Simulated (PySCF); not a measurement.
## Electronic structure of C4H12AlNS (SMILES CC[S][AlH][N](C)C) in real space

The calculation's input:

```
{"job": {"kind": "nmr", "xc": "PBE0", "basis": "pcSseg-1"}, "charge": 0, "multiplicity": 1}
C      3.505986     0.291785    -0.392208
C      2.719996    -0.882569     0.156157
S      1.341480    -0.316740     1.241152
Al    -0.239555    -0.493104    -0.272658
N     -1.893360     0.146076    -0.038884
C     -2.942759    -0.153455    -0.993263
C     -2.345416     0.983864     1.058985
H      2.869468     0.910779    -1.024376
H      4.347352    -0.066096    -0.983089
H      3.882820     0.905873     0.421921
H      2.298433    -1.482713    -0.659187
H      3.346290    -1.518518     0.779508
H      0.109854    -1.211681    -1.583853
H     -2.523846    -0.783061    -1.780686
H     -3.341558     0.759703    -1.449075
H     -3.772821    -0.689461    -0.518922
H     -3.151281     0.498898     1.621082
H     -1.505041     1.161612     1.732853
H     -2.715847     1.948059     0.692245
```

Command:

```sh
OMP_NUM_THREADS=1 python probes_run.py task.json out
```

Geometry: GFN2-xTB.

Theory: PBE0/pcSseg-1, SCF density, gas phase, non-relativistic (PySCF 2.14.0).

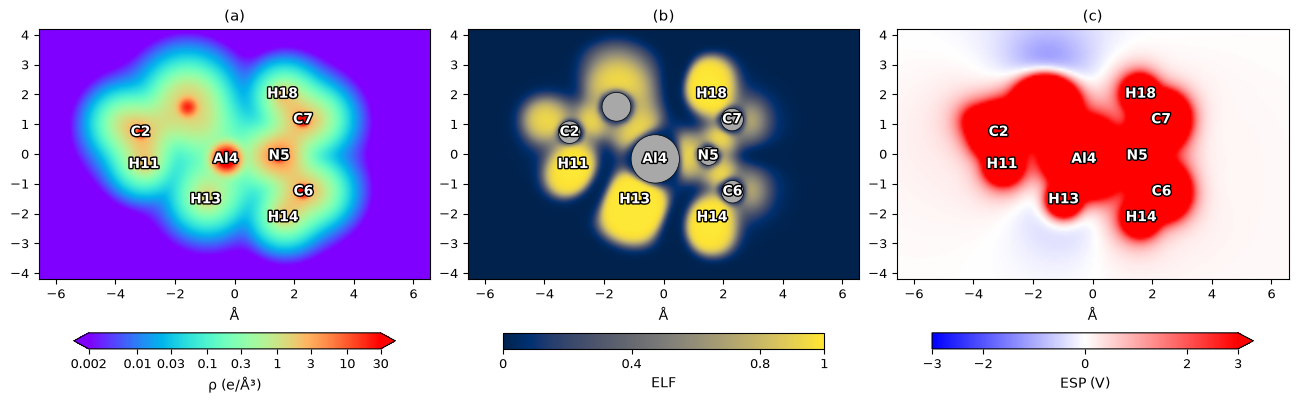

Figure 1. (a) total electron density; (b) ELF; (c) electrostatic potential on the plane of atoms C6, N5 and C7. Grey discs cover the atomic cores in the ELF map.

Interpret the plot.

Atoms in the plane: C, Al, N and H. C–N (1.45 Å): the density is about 1.9 e/Å³ at the midpoint; the ELF peaks at about 0.90 between the atoms, as expected for a covalent bond. Al–N (1.79 Å): ρ at the midpoint is about 0.82 e/Å³; the ELF peaks at about 0.90 in the valence shell of N, 0.7 Å from its nucleus, and is about 0.60 at the midpoint. C–H (1.10 Å): ρ is about 2 e/Å³ halfway; the ELF climbs to about 1 towards the hydrogen, as it does in any bond to H; a covalent bond by its length. Al–H (1.54 Å): ρ at the midpoint is about 0.59 e/Å³; the ELF climbs to about 1 towards the hydrogen. The ELF also peaks beside S3, away from the bonds: lone-pair regions. In this plane, outside the dense part of the molecule, the potential is most negative (−1.1 V) near S3, which lies off the plane.

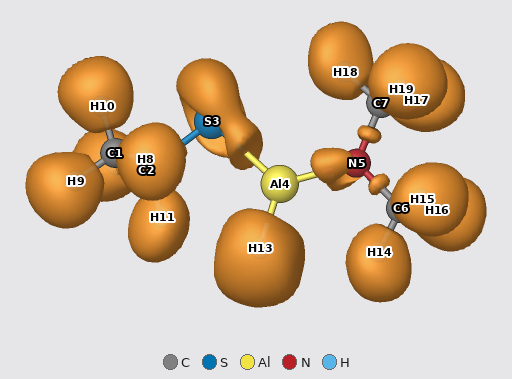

Figure 2. Isosurface of the electron localisation function at 0.85 (orange), seen across its widest extent. Only the valence region is drawn (cores and ρ < 0.01 e/Å³ removed).

Describe the localisation domains.

The surface consists of one region between bonded C–C atoms (shared pairs), two regions between bonded C–N atoms (shared pairs), one region between bonded C–S atoms (shared pairs), twelve regions around hydrogen nuclei, one lobe of the valence shell of N pointing towards Al and one region on S in which the atom's valence shell and bonds are merged.


 C–C (1.52 Å): the ELF peaks at about 0.95 between the atoms, as expected for a covalent bond.

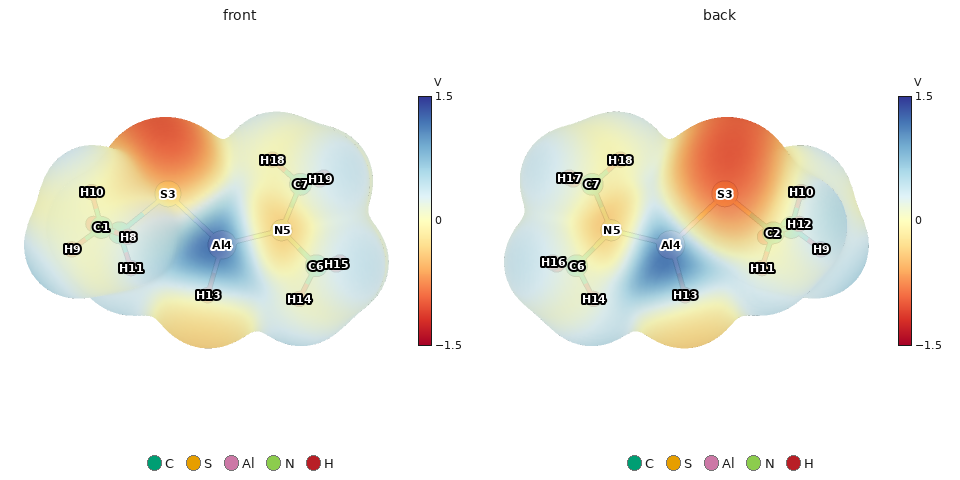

Figure 3. The molecular electrostatic potential painted on the density surface at 0.001 e/bohr³, seen from the front and from behind; red is negative and blue positive.

Which sites attract a positive test charge, and which a negative one?

A positive charge is drawn to the negative regions and a negative charge to the positive ones. The most negative region (about −1.0 V, or −23 kcal/mol for a unit charge) lies over S3, the most positive (about +1.1 V, or +25 kcal/mol for a unit charge) over Al4.

The PBE0/pcSseg-1 NMR shielding run behind this (19 atoms in its input) took 43 s of wall time on one thread of Arm Neoverse V1, with a peak memory of 0.98 GiB. The host was shared, so the time is rough.
